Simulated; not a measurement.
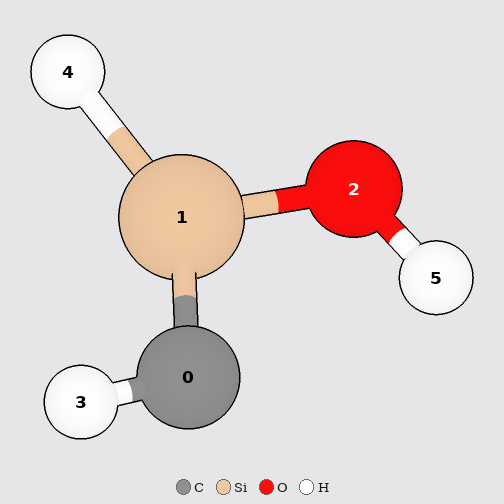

Starting geometry of the run. Atoms are numbered from 0, in the order of the input.

The calculation was set up as follows.

```yaml
crystal:
  periodic: [false, false, false]
  atoms:
    - {symbol: C, position_ang: [-1.101270, -0.529022, -0.053442]}
    - {symbol: Si, position_ang: [0.228655, 0.203828, -0.334465]}
    - {symbol: O, position_ang: [0.918443, 0.197365, 0.941598]}
    - {symbol: H, position_ang: [-1.590211, -0.557170, -0.837954]}
    - {symbol: H, position_ang: [1.157962, 0.956017, -1.414051]}
    - {symbol: H, position_ang: [0.386421, -0.271018, 1.698314]}
basis:
  gaussian: {orbitals: def2-SVPD}
total_charge: -1
hamiltonian: {xc: pbe, dispersion: d4}
relax: {f_tol: 0.03, max_steps: 250}
```

Command:

```sh
dft run in.yaml --threads 2 --pin off --events-out ev --progress --plain --max-ram 4352MiB
```

Result (its end):

```
mean field -10997.00976939 eV, -404.1326549842 hartree, gradient 2.0e-5 eV, S^2 0.000000; 1 other end points of the search recorded, 0 dependent functions left out
the calculation of the forces begins
reference -10997.00981012 eV, -404.1326564811 hartree; 16, 16 occupied and 75, 75 virtual orbitals, 774 factors
Total energy: -10997.13131750 eV, -404.1371217949 hartree
Atom 0 at    -1.304552    -0.587862    -0.205702 Å, force    -0.017991    -0.006972    -0.007569 eV/Å
Atom 1 at     0.207506     0.192046    -0.329498 Å, force     0.023455     0.005342     0.023284 eV/Å
Atom 2 at     1.193526     0.287867     1.108989 Å, force    -0.006766    -0.006672     0.010586 eV/Å
Atom 3 at    -1.945244    -0.657794    -1.112554 Å, force     0.002398     0.002304    -0.004022 eV/Å
Atom 4 at     1.191107     0.928450    -1.252889 Å, force    -0.010352    -0.002376    -0.009666 eV/Å
Atom 5 at     0.657657    -0.162707     1.791653 Å, force     0.009256     0.008374    -0.012613 eV/Å
Dipole moment:     0.556407     0.242431     0.117876 e Å
```

Run time: the run behind this (6 atoms in its input) took 11 s (wall time) on 2 threads of Arm Neoverse V1. The host was shared with other jobs. The program was a development build.
